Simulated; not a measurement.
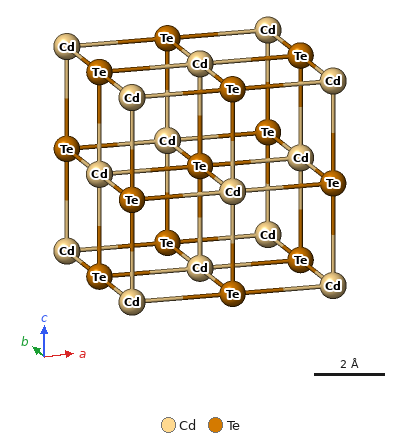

Figure 1. The structure as given in the input (ball-and-stick view of the cell 4 times as large as that of the calculation, set on its symmetry axes, seen slightly off an axis). Near neighbours in the crystal (not all of them lie inside the picture): Cd has 6 Te at 3.04 Å; Te has 6 Cd at 3.04 Å.

# CdTe: Wannier-function calculation

CdTe (Fm-3m, 2 atoms in the cell), computed with DFT, PBE, plane waves, PAW, no spin polarisation.

The structure was built on a prototype by a generator. The geometry comes from this level: r2SCAN.

## The input
```yaml
crystal:
  lattice:
    - [0.0, 3.0443556749, 3.0443556749]
    - [3.0443556749, 0.0, 3.0443556749]
    - [3.0443556749, 3.0443556749, 0.0]
  atoms:
    - { symbol: Cd, position: [0.0, 0.0, 0.0] }
    - { symbol: Te, position: [0.5, 0.5, 0.5] }
kpoints:
  mp_grid: { grid: [6, 6, 6] }
  band_path:
    path:
      - [[0.0, 0.0, 0.0], [0.5, 2.190207948123e-35, 0.5], [0.625, 0.25, 0.625]]
      - [[0.375, 0.375, 0.75], [0.0, 0.0, 0.0], [0.5, 0.5, 0.5], [0.5, 0.25, 0.75], [0.5, 2.190207948123e-35, 0.5]]
    npoints: 10
hamiltonian:
  xc: pbe
scf:
  occupations: { method: fermi_dirac, width: 0.02 }
  n_extra_bands: 6
output:
  forces: false
  stress: false
  eigenvalues: true
  wannier:
    kmesh: [5, 5, 5]
    projections: [{ species: Cd, l: d, shell: 4 }, { species: Te, l: p, shell: 5 }]
    minimise: true
    write_hr: true
    conv_tol: 1.0e-08
    max_iter: 1000
  write_density: true
  write_potential: true
  elf: true
  volumetric_format: npy
```

## File wannier.win
```
! dft wannier90 interface
! projections by site (counted from 0) and shell: 0 4D, 1 5P
! states of the run's bands (counted from 1): 11-18
! their least projectability: 0.6748
num_bands = 8
num_wann  = 8
num_iter  = 2000
conv_tol = 1e-8
conv_window = 5
guiding_centres = true
write_hr = true

begin unit_cell_cart
Ang
                      0.0             3.0443556749             3.0443556749
             3.0443556749                      0.0             3.0443556749
             3.0443556749             3.0443556749                      0.0
end unit_cell_cart

begin atoms_frac
Cd                       0.0                      0.0                      0.0
Te                       0.5                      0.5                      0.5
end atoms_frac

mp_grid = 5 5 5
```

Launched with:
```bash
dft run input.yaml --threads 4 --pin off --max-ram 3686MiB --backend cpu --events-out ev --progress --plain --runs-dir out
```

## Output
```
scf.n_extra_bands = 6 over 18 filled bands (N_el = 36.0): the run solves 24 bands
Engine: dft, aarch64-unknown-linux-gnu
Pseudopotentials: kind: paw
Pseudopotential: Cd, paw, valence charge 20, recommended cutoff 420 eV (normal), Cd.paw
Pseudopotential: Te, paw, valence charge 16, recommended cutoff 420 eV (normal), Te.paw
Functional definition: PBE
  parameter kappa = 0.804
  parameter beta = 0.06672455060314922
  exchange = pbe_x(kappa = kappa, mu = beta*pi^2/3)
  correlation = pbe_c(beta = beta)
Crystal: 2 atoms, lattice volume = 56.431 Å³
Basis set: ecut = 420 eV, 1067 PW (Γ)
Bands: 24, of which v1, the nominal top of the filled ones, is band 18 counted from 1 (17 counted from 0)
Symmetry: 48 space group operations
Space group: Fm-3m (ITA 225), of the structure as read, at distance tolerance 3.8e-5 Å
k-points: 16 of 216
Non-local potential: Cd, projectors of the file, l = 0: 3, l = 1: 2, l = 2: 2, l = 3: 1
Non-local potential: Te, projectors of the file, l = 0: 2, l = 1: 2, l = 2: 2, l = 3: 2
PAW form: soft (Blöchl's): semilocal exchange-correlation on the pseudo side does not see the compensation charge
PAW one-centre angular grid: Cd, 590 points (default); XC on 64 Gauss nodes
PAW one-centre angular grid: Te, 590 points (default); XC on 64 Gauss nodes
Initial density: superposition of atomic densities (neutral atoms: chi_scale 0, normalization atom), corrected by the library's trained network
Initial wavefunctions: pseudopotential atomic-orbital guess
Functional: x = pbe(κ = 0.804, μ = 0.2195149727645171), c = pbe(β = 0.06672455060314922)
SCF iter   1: F=—  HF=-15234.948711 eV  |F-HF|=—  |Δ(HF+E_count)|=         —  Δρ=7.56e-4  dr2=3.77e-4  ethr=1.77e-3  ⟨swp⟩=6.1  Hψ=1837  notcnv=0
preconditioner: auto → LDOS  [metal: Δε(μ)=0.014 eV  Ē_g=12.958 eV  σ=0.020 eV  W_gap=0.18  n_scr=14 (ndim 8)  ℏωp=21.0 eV  f_vac=0.026  D(μ)=2.08/eV (n_scr^D=14)  β→1.0]
SCF iter   2: F=—  HF=-15234.949153 eV  |F-HF|=—  |Δ(HF+E_count)|=   4.42e-4  Δρ=1.97e-4  dr2=2.61e-5  ethr=1.05e-6  ⟨swp⟩=3.9  Hψ=1002  notcnv=0  defer=21
SCF iter   3: F=—  HF=-15234.949166 eV  |F-HF|=—  |Δ(HF+E_count)|=   1.34e-5  Δρ=7.90e-5  dr2=2.59e-6  ethr=7.26e-8  ⟨swp⟩=2.0  Hψ=507  notcnv=0  defer=21
SCF iter   4: F=—  HF=-15234.949166 eV  |F-HF|=—  |Δ(HF+E_count)|=   3.67e-7  Δρ=3.27e-5  dr2=4.18e-7  ethr=7.19e-9  ⟨swp⟩=2.0  Hψ=651  notcnv=0  defer=21
iter 5 did not close the SCF: its close was put off for the readings that it lacked (scf_convergence_deferred on its scf_iter line)
SCF iter   5: F=-15234.949166 eV  HF=-15234.949166 eV  |F-HF|=1.15e-8  |Δ(HF+E_count)|=   1.25e-8  Δρ=5.03e-6  dr2=9.51e-9  ethr=1.16e-9  ⟨swp⟩=2.0  Hψ=634  notcnv=0  defer=21
SCF iter   6: F=-15234.949166 eV  HF=-15234.949166 eV  |F-HF|=2.22e-9  |Δ(HF+E_count)|=   1.64e-8  Δρ=1.44e-6  dr2=6.97e-10  ethr=2.64e-11  ⟨swp⟩=4.7  Hψ=1510  notcnv=0
SCF 1 converged in 6 iterations: F = -15234.949166 eV  dr2 = 6.97e-10
  greatest PAW one-centre occupation: 1.000 electrons in one spin orbital (limit 2), on the Cd atom at site 0 (counted from 0), in its partial waves of l = 0
```

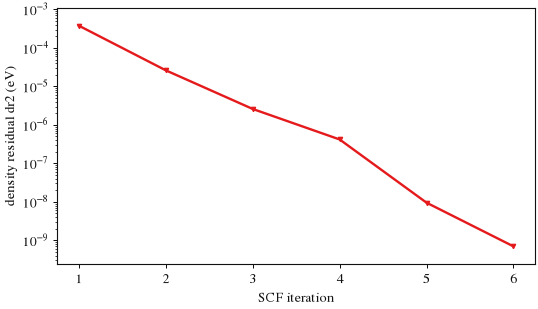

Figure 2. Convergence of the self-consistent field: density residual dr2 against the SCF iteration. The residual falls at every step.

```
NSCF: frozen V_eff on 62 k-points
NSCF: frozen V_eff on 13 k-points
the Wannier pass solved 13 of the 125 points of its mesh, and has the states at the others by symmetry: states obtained by the crystal's operations at points that were solved too leave a residual of 4.91e-13 eV (read by the count's bands and the next), within 4.17e-6 eV
SCF converged after 6 iterations
Free energy (F): -15234.949166 eV
Harris-Foulkes:  -15234.949166 eV  (|F-HF|=2.22e-9)
Internal energy: -15234.946758 eV  (E = F + TS)
E sigma→0 (E₀):  -15234.947962 eV
Entropy (-TS):   -0.002408 eV (-1.204 meV/atom)
Fermi energy:    10.273322 eV
--- Per-component energies (eV) ---
  E_band       = -697.971522
  E_kinetic    = 685.280855
  E_local      = -4570.980132  (includes V_loc(G=0)·N_el)
  E_nonlocal   = -276.418981
  E_hartree    = 2355.473432
  E_xc         = -300.798922
  E_vxc        = -325.498526  (∫ρ·V_xc dr)
  E_paw        = -8746.271493  (= ΣΔE_a)
  E_vpaw       = -921.303153  (= ΣTr[D̂ρ^β])
  E_aug_tail   = -0.000189  (compensation charges beyond the density's cutoff)
  E_ewald      = -4381.231328
  E_smearing   = -0.002408  (= −TS)
  E_closure    = -0.000000  (closes the sum)
  Σ components = -15234.949166   (vs F -15234.949166, Δ=0.00e0)
--- Band table (eV; the first three rows and the last of 16) ---
  k-point 0: bands = ["-92.1721", "-53.2363", "-53.2363", "-53.2363", "-25.9624", "-25.9624", "-25.9571", "-25.9571", "-25.9571", "-1.4205", "1.8577", "1.8577", "1.8963", "1.8963", "1.8963", "9.7428", "9.7428", "9.7428", "10.5730", "17.3651", "17.3651", "17.3651", "17.9246", "17.9246"]
  k-point 1: bands = ["-92.1721", "-53.2364", "-53.2363", "-53.2363", "-25.9623", "-25.9623", "-25.9570", "-25.9569", "-25.9569", "-1.2015", "1.8215", "1.8215", "1.8869", "1.9150", "1.9150", "7.7545", "9.8305", "9.8305", "12.3025", "15.9333", "16.3158", "16.3158", "17.7299", "18.0979"]
  k-point 2: bands = ["-92.1721", "-53.2365", "-53.2363", "-53.2363", "-25.9621", "-25.9621", "-25.9567", "-25.9563", "-25.9563", "-0.6667", "1.7454", "1.7454", "1.8530", "1.9584", "1.9584", "5.8274", "10.0471", "10.0471", "13.0236", "14.7997", "14.7997", "15.1622", "18.5843", "19.6070"]
  k-point 15: bands = ["-92.1721", "-53.2365", "-53.2364", "-53.2364", "-25.9627", "-25.9616", "-25.9570", "-25.9558", "-25.9551", "-0.4803", "1.8249", "1.8644", "1.9576", "2.0200", "2.5835", "6.5086", "6.9616", "7.4973", "11.4632", "15.6584", "16.2310", "18.2648", "20.0072", "21.4736"]
Wannier search: line search 1 of at most 1000: gauge-dependent spread (as the search counts it) 1.0727927 Å², largest recent change 8.5e-2 Å² and fall left 1.8e-4 Å² against conv_tol 1.0e-8 Å², 0 stops escaped
```

## File rho_z.tsv
```
# z_ang	rho[e/angstrom^3]
# format = dft-planar-average/11
# lattice	0.000000000	3.044355675	3.044355675
# lattice	3.044355675	0.000000000	3.044355675
# lattice	3.044355675	3.044355675	0.000000000
# sites	2
# site	48	0.000000000	0.000000000	0.000000000
# site	52	3.044355675	3.044355675	3.044355675
0.000000	1.322575e0
0.143512	1.255090e0
0.287025	1.074988e0
0.430537	8.379536e-1
0.574049	6.062770e-1
0.717562	4.246323e-1
0.861074	3.100200e-1
1.004586	2.549213e-1
1.148098	2.430432e-1
1.291611	2.695415e-1
1.435123	3.434357e-1
1.578635	4.690720e-1
1.722148	6.307336e-1
1.865660	7.935464e-1
2.009172	9.148367e-1
2.152685	9.597295e-1
2.296197	9.148367e-1
2.439709	7.935464e-1
2.583221	6.307336e-1
2.726734	4.690720e-1
2.870246	3.434357e-1
3.013758	2.695415e-1
3.157271	2.430432e-1
3.300783	2.549213e-1
3.444295	3.100200e-1
3.587808	4.246323e-1
3.731320	6.062770e-1
3.874832	8.379536e-1
4.018344	1.074988e0
4.161857	1.255090e0
```

## File v_z.tsv
```
# z_ang	v_es[eV]	v_tot[eV]
# format = dft-planar-average/11
# xc	pbe
# density_cutoff_ev	1680
# datasets	Cd=:simpson_from_first_knot:soft	Te=:simpson_from_first_knot:soft
# lattice	0.000000000	3.044355675	3.044355675
# lattice	3.044355675	0.000000000	3.044355675
# lattice	3.044355675	3.044355675	0.000000000
# sites	2
# site	48	0.000000000	0.000000000	0.000000000
# site	52	3.044355675	3.044355675	3.044355675
0.000000	6.908688e0	-3.260625e0
0.143512	6.992563e0	-3.136778e0
0.287025	7.220890e0	-2.795656e0
0.430537	7.543892e0	-2.311762e0
0.574049	7.902304e0	-1.776554e0
0.717562	8.241832e0	-1.265631e0
0.861074	8.439631e0	-9.188397e-1
1.004586	8.413025e0	-8.430260e-1
1.148098	8.291423e0	-9.384566e-1
1.291611	8.269081e0	-1.039441e0
1.435123	8.496912e0	-9.942796e-1
1.578635	9.069866e0	-6.560233e-1
1.722148	9.927777e0	-1.646643e-2
1.865660	1.085680e1	7.519854e-1
2.009172	1.157989e1	1.383898e0
2.152685	1.185287e1	1.628676e0
2.296197	1.157989e1	1.383898e0
2.439709	1.085680e1	7.519854e-1
2.583221	9.927777e0	-1.646643e-2
2.726734	9.069866e0	-6.560233e-1
2.870246	8.496912e0	-9.942796e-1
3.013758	8.269081e0	-1.039441e0
3.157271	8.291423e0	-9.384566e-1
3.300783	8.413025e0	-8.430260e-1
3.444295	8.439631e0	-9.188397e-1
3.587808	8.241832e0	-1.265631e0
3.731320	7.902304e0	-1.776554e0
3.874832	7.543892e0	-2.311762e0
4.018344	7.220890e0	-2.795656e0
4.161857	6.992563e0	-3.136778e0
```

## File wannier.spreads.toml
```
omega_i_ang2 = 13.403304695618203
omega_d_ang2 = 0.0000000000000000000000000003732503620790152
omega_od_ang2 = 0.8999636002185469
omega_total_ang2 = 14.30326829583675
least_projectability = 0.6747748220767967
b_vectors_match_mmn = true
n_iter = 32
converged = true
rejected_fitted_steps = 0

[[wannier]]
r = [0.00000000000000014267495968192793, 0.0000000000000002853043235423674, 0.00000000000000008701764945584733]
spread = 0.5750234309507286

[[wannier]]
r = [-0.00000000000000012477984631975932, -0.0000000000000004467141747149195, -0.00000000000000019957667799222005]
spread = 0.5751395578016065

[[wannier]]
r = [0.0000000000000002715926907640874, 0.0000000000000001238848780288948, -0.00000000000000020609889781365276]
spread = 0.5751395859865238

[[wannier]]
r = [-0.0000000000000013194884311666292, -0.00000000000000021758228815187768, 0.0000000000000013887050498615448]
spread = 1.0725377747791907

[[wannier]]
r = [-0.00000000000000016394051081406941, -0.0000000000000004963896291581444, -0.00000000000000027923591347760265]
spread = 1.072537987323323

[[wannier]]
r = [3.044355674900003, 3.0443556749000034, 3.0443556749000034]
spread = 3.477616641041088

[[wannier]]
r = [3.0443556749000034, 3.044355674900003, 3.0443556749000034]
spread = 3.4776166717686863

[[wannier]]
r = [3.044355674900003, 3.044355674900003, 3.044355674900003]
spread = 3.4776566461856007

[[curvature_check]]
after_line_search = 8
omega_tilde_before_ang2 = 1.0725235992129145
krylov_steps = 45
lowest_ritz_value_ang2 = -0.0021466093091151942
residual_ang2 = 6.950110760205591e-20
settled = true
first_negative_step = 2
curvature_along_ang2 = -0.0022289983184835107
angle_rad = 1.5707963267948966
omega_tilde_after_ang2 = 1.0713944862668336
outcome = "escaped"

[[curvature_check]]
after_line_search = 32
omega_tilde_before_ang2 = 0.8999636002185469
krylov_steps = 35
lowest_ritz_value_ang2 = -1.0526283626068953e-9
residual_ang2 = 1.3310158077110766e-17
settled = true
first_negative_step = 18
curvature_along_ang2 = -1.0526283626068953e-9
angle_rad = 0.0
omega_tilde_lowest_ang2 = 0.8999636002185469
outcome = "no-descent"
```

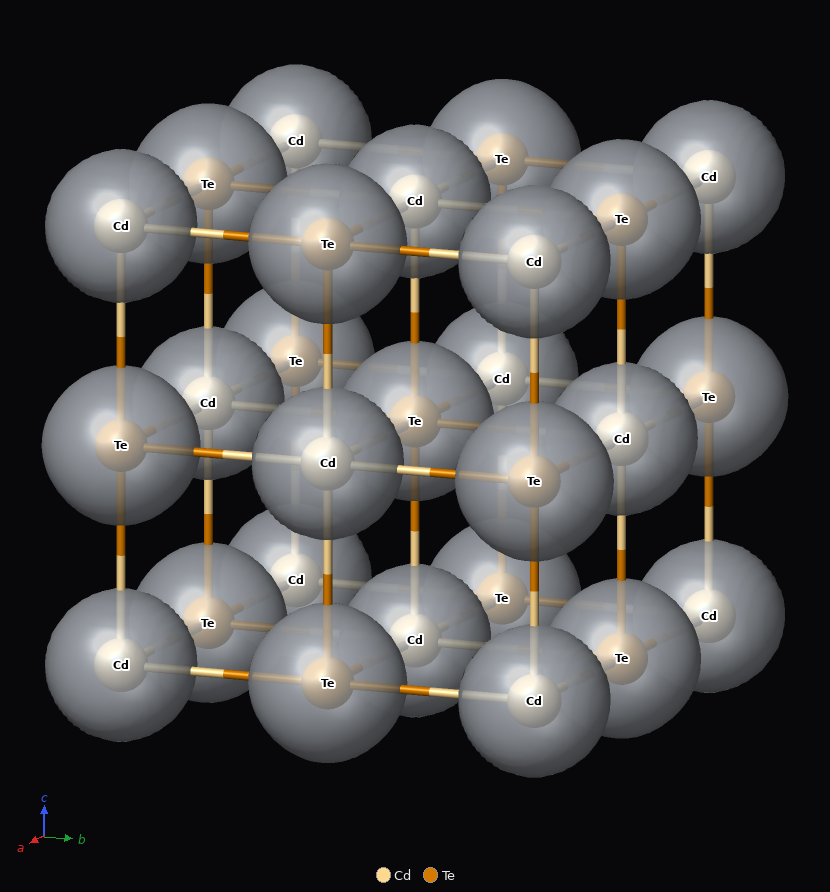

Figure 3. Isosurface of the valence pseudo-density at 0.5 e/Å³ (grey), seen slightly off an axis. Sticks mark near contacts. The outline is the cell set on symmetry axes. At this value the density breaks into separate islands; it holds about 80 % of the electrons treated as valence (semicore included). It is pinched off along the Cd–Te (3.04 Å) contacts. On the grid the lowest density along these lines, outside the cores, is 0.22 e/Å³ (Cd–Te, 3.04 Å). The fields are those of the smooth PAW valence density.

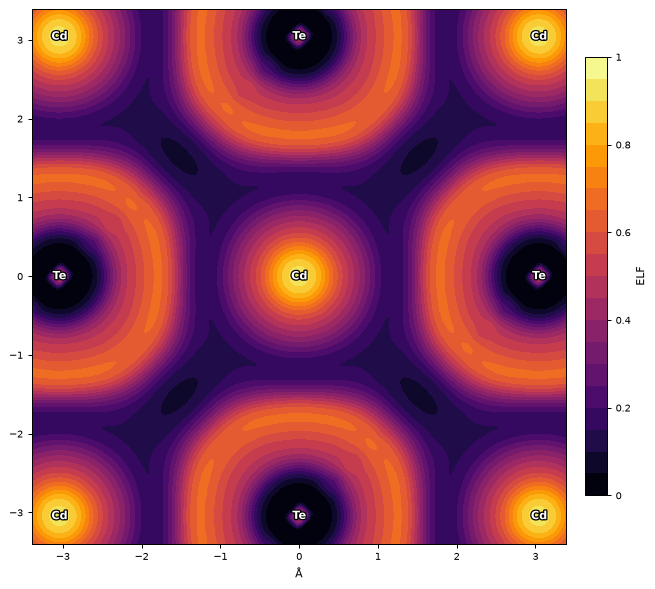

Figure 4. ELF on the (100) plane of the conventional cell. The section cuts through Cd and Te sites. Cd–Te (3.04 Å): the ELF peaks at about 0.65 in the valence shell of Te, 1.3 Å from its nucleus, and drops to about 0.15 between the two atoms. The strong features right at Cd lie inside the PAW spheres (semicore, d or f shells) and say nothing about bonding.

## Results in brief

- outcome: converged
- space group (tolerance 0.01 Å): Fm-3m (225)
- electrons treated: 36
- free energy: −15234.9492 eV
- total spread of the Wannier functions: 14.303 Å²
- Fermi energy: 10.273 eV
- band gap: none (metallic)
- hardware: 4 threads of Arm Neoverse N1, 16 GiB of memory available, shared host
- wall time: 2.5 s (CPU time 8.1 s)
- peak memory: 0.34 GiB

## Remarks

Settings chosen away from the usual ones: mesh.
